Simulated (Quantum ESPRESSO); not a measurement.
# Magnetic state of CaIrO3 from several starts

Wanted: the moments of CaIrO3 and the energy of each order that was tried.

Calculated with Quantum ESPRESSO 7.5; PBEsol with U = 2 eV on Ir d (ortho-atomic projectors); plane waves with GBRV 1.5 PBEsol potentials, no spin-orbit coupling.

## (1) Starting point

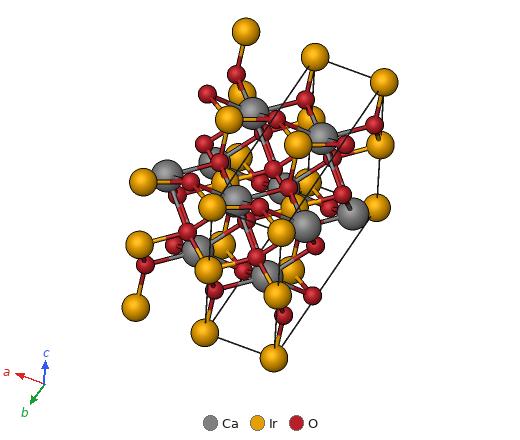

Start, viewed from a free direction; calcium grey, iridium orange, oxygen red. 2×1×1 cells are drawn. This picture shows the conventional cell, with its axes. Some periodic images of atoms are drawn too.

The cell comes from the Crystallography Open Database.

## (2) Run 1, typed as ferro ++

The signs are those of the starting moments on the seeded atoms, the atoms that are given a moment.

pw.in reads:

```
&CONTROL
  calculation = 'scf'
  prefix = 'pwscf'
  outdir = './tmp'
  pseudo_dir = './pseudo'
  disk_io = 'nowf'
/
&SYSTEM
  ibrav = 0
  nat = 10
  ntyp = 3
  ecutwfc = 40
  ecutrho = 280
  nbnd = 58
  occupations = 'smearing'
  smearing = 'fd'
  degauss = 0.00367493
  nspin = 2
  starting_magnetization(1) = 0
  starting_magnetization(2) = 0.0667
  starting_magnetization(3) = 0
/
&ELECTRONS
  conv_thr = 2d-08
  electron_maxstep = 150
  mixing_beta = 0.3
/
ATOMIC_SPECIES
Ca     40.0780 ca_pbesol_v1.uspp.F.UPF
Ir    192.2170 ir_pbesol_v1.2.uspp.F.UPF
O      15.9990 o_pbesol_v1.2.uspp.F.UPF
CELL_PARAMETERS angstrom
   1.5733000000   -4.9345000000    0.0000000000
   1.5733000000    4.9345000000    0.0000000000
   0.0000000000    0.0000000000    7.3019000000
ATOMIC_POSITIONS crystal
Ca      0.2498000000    0.7502000000    0.2500000000
Ca      0.7502000000    0.2498000000    0.7500000000
Ir      0.0000000000    0.0000000000    0.0000000000
Ir      0.0000000000    0.0000000000    0.5000000000
O       0.9244000000    0.0756000000    0.2500000000
O       0.0756000000    0.9244000000    0.7500000000
O       0.6276000000    0.3724000000    0.4495000000
O       0.3724000000    0.6276000000    0.9495000000
O       0.3724000000    0.6276000000    0.5505000000
O       0.6276000000    0.3724000000    0.0505000000
K_POINTS automatic
6 6 6 0 0 0
HUBBARD {ortho-atomic}
U Ir-5d 2.0000
```

Run with:

```
> OMP_NUM_THREADS=1 mpirun -n 4 pw.x -nk 4 -in pw.in > pw.out
```

Output:

```text
Program PWSCF v.7.5 starts

     Message from routine setup:
     using ibrav=0 with symmetry is DISCOURAGED, use correct ibrav instead

     K-points division:     npool     =       4
     Subspace diagonalization in iterative solution of the eigenvalue problem:

     G-vector sticks info
     --------------------
     sticks:   dense  smooth     PW     G-vecs:    dense   smooth      PW
     Sum        1231     695    243                60459    26085    5227

     Using Slab Decomposition

     bravais-lattice index     =            0
     lattice parameter (alat)  =       9.7874  a.u.
     unit-cell volume          =     765.0982 (a.u.)^3
     number of atoms/cell      =           10
     number of atomic types    =            3
     number of electrons       =        86.00
     number of Kohn-Sham states=           58
     kinetic-energy cutoff     =      40.0000  Ry
     charge density cutoff     =     280.0000  Ry
     scf convergence threshold =      2.0E-08
     mixing beta               =       0.3000
     number of iterations used =            8  plain     mixing
     Exchange-correlation= SLA  PW   PSX  PSC
                           (   1   4  10   8   0   0   0)
     Hubbard projectors: ortho-atomic
     Hubbard parameters of DFT+U (Dudarev formulation) in eV:
     U(Ir-5d) =  2.0000

     Internal variables: lda_plus_u =T, lda_plus_u_kind = 0

     Internal variables: orbital_resolved =F, hub_pot_fix =F, apply_U = F

     celldm(1)=   9.787352  celldm(2)=   0.000000  celldm(3)=   0.000000
     celldm(4)=   0.000000  celldm(5)=   0.000000  celldm(6)=   0.000000

     crystal axes: (cart. coord. in units of alat)
               a(1) = (   0.303770  -0.952745   0.000000 )
               a(2) = (   0.303770   0.952745   0.000000 )
               a(3) = (   0.000000   0.000000   1.409839 )

     reciprocal axes: (cart. coord. in units 2 pi/alat)
               b(1) = (  1.645981 -0.524799  0.000000 )
               b(2) = (  1.645981  0.524799 -0.000000 )
               b(3) = ( -0.000000  0.000000  0.709301 )

     PseudoPot. # 1 for Ca read from file:
     ca_pbesol_v1.uspp.F.UPF
     Pseudo is Ultrasoft + core correction, Zval = 10.0
     Generated by new atomic code, or converted to UPF format
     Using radial grid of  845 points,  6 beta functions with:
                l(1) =   0
                l(2) =   0
                l(3) =   1
                l(4) =   1
                l(5) =   2
                l(6) =   2
     Q(r) pseudized with  8 coefficients,  rinner =    1.500   1.500   1.500
                                                       1.500   1.500

     PseudoPot. # 2 for Ir read from file:
     ir_pbesol_v1.2.uspp.F.UPF
     Pseudo is Ultrasoft + core correction, Zval = 15.0
     Generated by new atomic code, or converted to UPF format
     Using radial grid of  983 points,  7 beta functions with:
                l(1) =   0
                l(2) =   0
                l(3) =   1
                l(4) =   1
                l(5) =   1
                l(6) =   2
                l(7) =   2
     Q(r) pseudized with  8 coefficients,  rinner =    1.400   1.400   1.400
                                                       1.400   1.400

     PseudoPot. # 3 for O  read from file:
     o_pbesol_v1.2.uspp.F.UPF
     Pseudo is Ultrasoft + core correction, Zval =  6.0
     Generated by new atomic code, or converted to UPF format
     Using radial grid of  737 points,  5 beta functions with:
                l(1) =   0
                l(2) =   0
                l(3) =   1
                l(4) =   1
                l(5) =   2
     Q(r) pseudized with  8 coefficients,  rinner =    0.900   0.900   0.900
                                                       0.900   0.900

     atomic species   valence    mass     pseudopotential
     Ca               10.00    40.07800     Ca( 1.00)
     Ir               15.00   192.21700     Ir( 1.00)
     O                 6.00    15.99900     O ( 1.00)

     Starting magnetic structure
     atomic species   magnetization
     Ca              0.000
     Ir              0.067
     O               0.000

      8 Sym. Ops., with inversion, found ( 4 have fractional translation)

   Cartesian axes

     site n.     atom                  positions (alat units)
         1        Ca     tau(   1) = (   0.3037702   0.4767538   0.3524598  )
         2        Ca     tau(   2) = (   0.3037702  -0.4767538   1.0573793  )
         3        Ir     tau(   3) = (   0.0000000   0.0000000   0.0000000  )
         4        Ir     tau(   4) = (   0.0000000   0.0000000   0.7049196  )
         5        O      tau(   5) = (   0.3037702  -0.8086902   0.3524598  )
         6        O      tau(   6) = (   0.3037702   0.8086902   1.0573793  )
         7        O      tau(   7) = (   0.3037702  -0.2431406   0.6337227  )
         8        O      tau(   8) = (   0.3037702   0.2431406   1.3386422  )
         9        O      tau(   9) = (   0.3037702   0.2431406   0.7761164  )
        10        O      tau(  10) = (   0.3037702  -0.2431406   0.0711969  )

     number of k points=    52  Fermi-Dirac smearing, width (Ry)=  0.0037
                       cart. coord. in units 2pi/alat
        k(    1) = (   0.0000000   0.0000000   0.0000000), wk =   0.0046296
        k(    2) = (   0.0000000   0.0000000   0.1182168), wk =   0.0092593
        k(    3) = (   0.0000000   0.0000000   0.2364336), wk =   0.0092593
        k(    4) = (   0.0000000   0.0000000  -0.3546504), wk =   0.0046296
        k(    5) = (   0.2743301   0.0874665   0.0000000), wk =   0.0185185
        [... 47 further k-points ...]

     Dense  grid:    60459 G-vectors     FFT dimensions: (  54,  54,  80)

     Smooth grid:    26085 G-vectors     FFT dimensions: (  40,  40,  60)

     Check: negative core charge=   -0.000002
     Generating pointlists ...
     new r_m :   0.1858 (alat units)  1.8189 (a.u.) for type    1
     new r_m :   0.1571 (alat units)  1.5372 (a.u.) for type    2
     new r_m :   0.1571 (alat units)  1.5372 (a.u.) for type    3

     Initial potential from superposition of free atoms

     starting charge      84.9896, renormalised to      86.0000

     negative rho (up, down):  3.897E-01 3.407E-01

     STARTING HUBBARD OCCUPATIONS:

     =================== HUBBARD OCCUPATIONS ===================
     ------------------------ ATOM    3 ------------------------
     Tr[ns(  3)] (up, down, total) =   5.00000  3.50000  8.50000
     Atomic magnetic moment for atom   3 =   1.50000
     [... lines left out ...]
     ------------------------ ATOM    4 ------------------------
     Tr[ns(  4)] (up, down, total) =   5.00000  3.50000  8.50000
     Atomic magnetic moment for atom   4 =   1.50000
     [... lines left out ...]
     Number of occupied Hubbard levels =   17.0000

     Atomic wfc used for Hubbard projectors are orthogonalized

     Starting wfcs are   68 randomized atomic wfcs

     Self-consistent Calculation

     iteration #  1     ecut=    40.00 Ry     beta= 0.30
     Davidson diagonalization with overlap
     ethr =  1.00E-02,  avg # of iterations =  2.0

     =================== HUBBARD OCCUPATIONS ===================
     ------------------------ ATOM    3 ------------------------
     Tr[ns(  3)] (up, down, total) =   3.38451  2.40734  5.79186
     Atomic magnetic moment for atom   3 =   0.97717
     [... lines left out ...]
     ------------------------ ATOM    4 ------------------------
     Tr[ns(  4)] (up, down, total) =   3.38451  2.40734  5.79186
     Atomic magnetic moment for atom   4 =   0.97717
     [... lines left out ...]
     Number of occupied Hubbard levels =   11.5837

     negative rho (up, down):  3.588E-01 3.076E-01

     total energy              =    -705.37371329 Ry
     estimated scf accuracy    <       5.80019913 Ry

     total magnetization       =     2.00 Bohr mag/cell
     absolute magnetization    =     2.29 Bohr mag/cell

     iteration #  2     ecut=    40.00 Ry     beta= 0.30
     Davidson diagonalization with overlap
     ethr =  6.74E-03,  avg # of iterations =  2.0

     negative rho (up, down):  3.545E-01 3.052E-01

     total energy              =    -706.52822740 Ry
     estimated scf accuracy    <       0.30173765 Ry

     total magnetization       =     1.92 Bohr mag/cell
     absolute magnetization    =     2.07 Bohr mag/cell

     iteration #  3     ecut=    40.00 Ry     beta= 0.30
     Davidson diagonalization with overlap
     ethr =  3.51E-04,  avg # of iterations =  2.2

     negative rho (up, down):  3.439E-01 2.973E-01

     total energy              =    -706.55867348 Ry
     estimated scf accuracy    <       0.07718536 Ry

     total magnetization       =     1.83 Bohr mag/cell
     absolute magnetization    =     1.99 Bohr mag/cell

     [... further iterations left out ...]

     iteration # 11     ecut=    40.00 Ry     beta= 0.30
     Davidson diagonalization with overlap
     ethr =  1.63E-08,  avg # of iterations =  2.0

     negative rho (up, down):  3.393E-01 2.953E-01

     total energy              =    -706.57011545 Ry
     estimated scf accuracy    <       0.00000087 Ry

     total magnetization       =     1.96 Bohr mag/cell
     absolute magnetization    =     2.11 Bohr mag/cell

     iteration # 12     ecut=    40.00 Ry     beta= 0.30
     Davidson diagonalization with overlap
     ethr =  1.02E-09,  avg # of iterations =  3.6

     negative rho (up, down):  3.393E-01 2.953E-01

     total energy              =    -706.57011618 Ry
     estimated scf accuracy    <       0.00000029 Ry

     total magnetization       =     1.97 Bohr mag/cell
     absolute magnetization    =     2.12 Bohr mag/cell

     iteration # 13     ecut=    40.00 Ry     beta= 0.30
     Davidson diagonalization with overlap
     ethr =  3.40E-10,  avg # of iterations =  2.0

     negative rho (up, down):  3.393E-01 2.953E-01

     total energy              =    -706.57011632 Ry
     estimated scf accuracy    <       0.00000006 Ry

     total magnetization       =     1.97 Bohr mag/cell
     absolute magnetization    =     2.12 Bohr mag/cell

     iteration # 14     ecut=    40.00 Ry     beta= 0.30
     Davidson diagonalization with overlap
     ethr =  6.96E-11,  avg # of iterations =  2.3

     negative rho (up, down):  3.393E-01 2.953E-01

     Magnetic moment per site  (integrated on atomic sphere of radius R)
     atom   1 (R=0.186)  charge=  7.5997  magn=  0.0054
     atom   2 (R=0.186)  charge=  7.5997  magn=  0.0054
     atom   3 (R=0.157)  charge=  9.6241  magn=  0.4172
     atom   4 (R=0.157)  charge=  9.6241  magn=  0.4172
     atom   5 (R=0.157)  charge=  5.4510  magn=  0.1603
     atom   6 (R=0.157)  charge=  5.4510  magn=  0.1603
     atom   7 (R=0.157)  charge=  5.3876  magn=  0.0927
     atom   8 (R=0.157)  charge=  5.3876  magn=  0.0927
     atom   9 (R=0.157)  charge=  5.3876  magn=  0.0927
     atom  10 (R=0.157)  charge=  5.3876  magn=  0.0927

     End of self-consistent calculation

     =================== HUBBARD OCCUPATIONS ===================
     ------------------------ ATOM    3 ------------------------
     Tr[ns(  3)] (up, down, total) =   3.87045  3.31834  7.18879
     Atomic magnetic moment for atom   3 =   0.55211
     [... lines left out ...]
     ------------------------ ATOM    4 ------------------------
     Tr[ns(  4)] (up, down, total) =   3.87045  3.31834  7.18879
     Atomic magnetic moment for atom   4 =   0.55211
     [... lines left out ...]
     Number of occupied Hubbard levels =   14.3776

     Number of k-points >= 100: set verbosity='high' to print the bands.

     the Fermi energy is    12.2495 ev

!    total energy              =    -706.57011638 Ry
     estimated scf accuracy    <       0.00000002 Ry
     smearing contrib. (-TS)   =      -0.00178375 Ry
     internal energy E=F+TS    =    -706.56833263 Ry

     The total energy is F=E-TS. E is the sum of the following terms:
     one-electron contribution =    -148.65060879 Ry
     hartree contribution      =     128.92385777 Ry
     xc contribution           =    -167.20259682 Ry
     ewald contribution        =    -519.85096461 Ry
     Hubbard energy            =       0.21197981 Ry

     total magnetization       =     1.97 Bohr mag/cell
     absolute magnetization    =     2.12 Bohr mag/cell

     convergence has been achieved in  14 iterations

=------------------------------------------------------------------------------=
   JOB DONE.
=------------------------------------------------------------------------------=
```

The job ended after 2.4 min (4 MPI ranks of Arm Neoverse V2, shared host; peak memory 1.1 GiB; 9.8 min of CPU time).

Spin moment in the atom's sphere by atom:

| atom | spin moment in the atom's sphere (μB) |
| --- | --- |
| Ca1 | 0.005 |
| Ca2 | 0.005 |
| Ir3 | 0.417 |
| Ir4 | 0.417 |
| O5 | 0.160 |
| O6 | 0.160 |
| O7 | 0.093 |
| O8 | 0.093 |
| O9 | 0.093 |
| O10 | 0.093 |

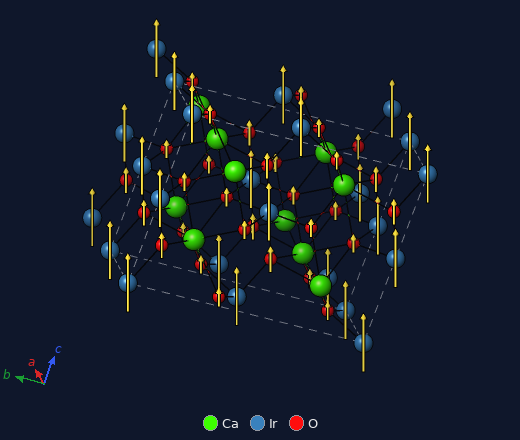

Spin moment in the atom's sphere as arrows, the longest 0.417 μB. Up and down stand for the sign. Arrows give size and sign along the axis of quantisation, drawn up and down the page. Each arrow also spans its atom, so small moments look longer than they are. 2×1×1 conventional cells are drawn. Some periodic images of atoms are drawn too.

Numbers from this step:

```
smearing term TS       : 0.02427 eV
magnetization          : 1.966 μB
absolute magnetization : 2.116 μB
final state            : ferromagnetic
```

[end of part 1 of 2]

[Logs and program files are shortened in this print: banners, set-up blocks, solver, clock and traceback lines can be left out without a mark of their own.]

[Logs are printed without paths, hosts, clocks, repeated set-up lines and the standing remarks that a program may print on its own settings, such as how far it seeks lower states.]

[Hosts, paths, dates, database ids (printed as entryN), source tags and the programs' standing remarks are cut or masked in the printed files.]

[Where a cell is said to come from a database of computed structures, the database is the Materials Project.]
